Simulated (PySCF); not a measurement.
## Excited-state calculation, with input and output: C2H7ClGeO

C2H7ClGeO, computed with TDDFT B3LYP/def2-SVPD, vertical, IEF-PCM acetonitrile (non-equilibrium linear response), core orbitals frozen in the response (PySCF 2.14.0).

The geometry comes from this level: PBE0-D3(BJ)/def2-SVP. It belongs to a series of runs on one base structure; here: solvent acetonitrile.

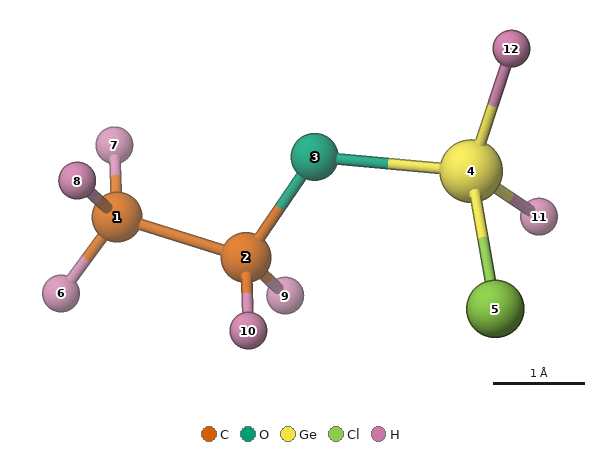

*The input geometry (ball-and-stick view, seen at a tilt; atoms are numbered from 1 in the order of the input). Sticks mark near contacts.*

Bond lengths as drawn: Cl–Ge 2.16 Å, C–C 1.51 Å, C–H 1.10 to 1.11 Å, C–O 1.41 Å, Ge–H 1.53 to 1.54 Å and Ge–O 1.76 Å.

Input file:
```
{"job": {"kind": "uv", "xc": "B3LYP", "basis": "def2-SVPD", "solvent": "acetonitrile", "nstates": 6, "ntriplets": 0}, "charge": 0, "multiplicity": 1}
C     -2.197273    -1.484883     0.039844
C     -0.839901    -1.931957    -0.446768
O      0.138726    -1.515232     0.483710
Ge     1.850381    -1.830876     0.197743
Cl     2.125240    -3.968239    -0.004195
H     -2.984568    -1.796433    -0.663057
H     -2.229261    -0.389573     0.138791
H     -2.414133    -1.922691     1.025367
H     -0.633504    -1.501831    -1.447378
H     -0.814601    -3.031972    -0.560267
H      2.301265    -1.211731    -1.134378
H      2.580803    -1.347324     1.449017
```

The first line tells a small driver script what to run in PySCF; the rest is the geometry in Å.

Hardware: 1 CPU thread, shared host.

Run as:
```bash
OMP_NUM_THREADS=1 python <driver script> task.json out
```

The program's output:
```
coarse grid: 46576 points
cycle   1  E = -2692.3404531639  dE = -2.793e-01  |g| = 8.534e-01  |ddm| = 4.527e+00
cycle   2  E = -2692.0107151537  dE =  3.297e-01  |g| = 1.559e+00  |ddm| = 2.575e+00
cycle   3  E = -2692.4615201255  dE = -4.508e-01  |g| = 2.169e-01  |ddm| = 1.744e+00
cycle   4  E = -2692.4705039684  dE = -8.984e-03  |g| = 4.573e-02  |ddm| = 2.846e-01
cycle   5  E = -2692.4708600525  dE = -3.561e-04  |g| = 7.627e-03  |ddm| = 6.471e-02
cycle   6  E = -2692.4708714487  dE = -1.140e-05  |g| = 2.721e-03  |ddm| = 1.600e-02
cycle   7  E = -2692.4708731130  dE = -1.664e-06  |g| = 4.487e-04  |ddm| = 3.845e-03
final grid: 96016 points
cycle   8  E = -2692.4708262487  dE = -2.643e-08  |g| = 5.108e-04  |ddm| = 4.763e-03
cycle   9  E = -2692.4708262062  dE =  4.257e-08  |g| = 6.685e-04  |ddm| = 1.334e-03
cycle  10  E = -2692.4708263136  dE = -1.074e-07  |g| = 1.090e-04  |ddm| = 7.657e-04
cycle  11  E = -2692.4708263158  dE = -2.254e-09  |g| = 1.208e-05  |ddm| = 1.129e-04
cycle  12  E = -2692.4708263159  dE = -3.274e-11  |g| = 1.858e-06  |ddm| = 2.030e-05
```

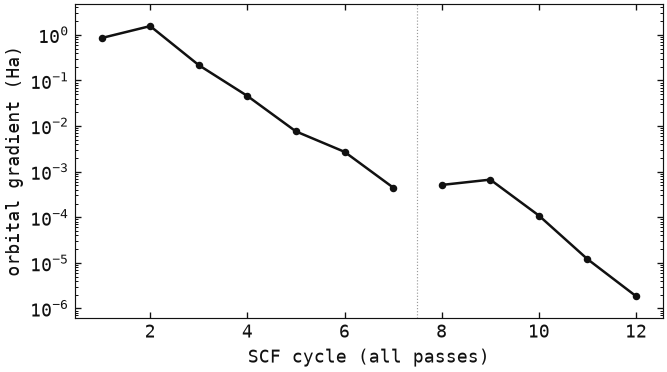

*Convergence of the self-consistent field: orbital gradient against the SCF cycle. The dotted line marks the change from a coarse to the final integration grid.*

The first 7 cycles use a coarse grid, the final grid takes over at cycle 8, and the field converges after 12 cycles in all.

```
converged SCF energy = -2692.4708263159

Static polarisability (au): isotropic 98.657, principal 90.968 98.934 106.068

Singlet excitations
state   eV       nm        f      main configurations
  1   6.4717    191.6   0.02914   H->L 0.96
  2   6.9216    179.1   0.00336   H->L+1 0.90
  3   7.0273    176.4   0.02764   H-1->L 0.77, H-2->L 0.10
  4   7.2255    171.6   0.03732   H-2->L 0.77, H->L+2 0.13
  5   7.3270    169.2   0.04012   H->L+2 0.79
  6   7.6302    162.5   0.03071   H-1->L+1 0.73, H-3->L 0.22
```

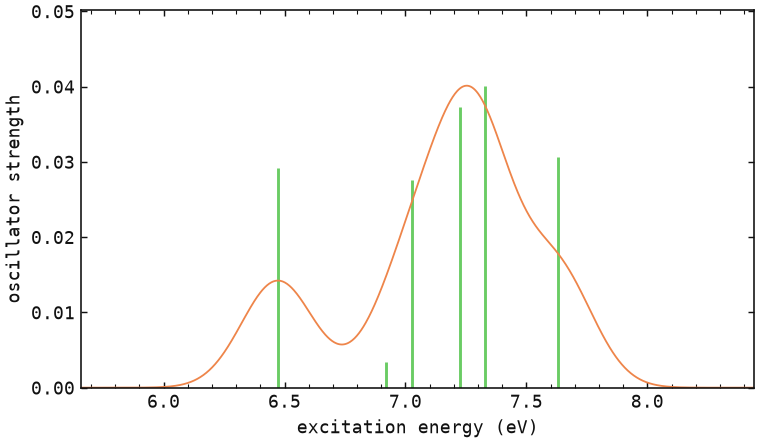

*Computed excitations as sticks (degenerate states added up, dark ones marked on the axis), with a Gaussian envelope of 0.35 eV full width at half maximum, scaled to the tallest.*

Of the 6 states the lowest lies at 6.47 eV (f = 0.029); the strongest line is at 7.33 eV, or 169 nm (f = 0.040).

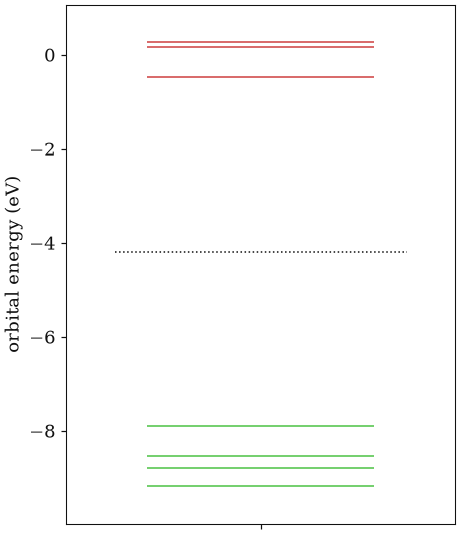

*Orbital energies near the frontier; the dotted line parts filled from empty levels, and levels within 0.02 eV of each other stand side by side.*

Highest filled −7.90 eV, lowest empty −0.48 eV, 7.42 eV apart.

Key numbers:

```csv
quantity,value
outcome,converged
total energy,−2692.470826 hartree
HOMO,−7.90 eV
LUMO,−0.48 eV
dipole moment,2.22 D
mean polarisability,98.66 a.u.
lowest excitation,6.47 eV
wall time,53 s
peak memory,0.84 GiB
```

Spin–orbit coupling is left out, which matters for the heavy atoms.

Hardware: one thread of Intel Xeon at 2.5 GHz. The machine was shared with other jobs.
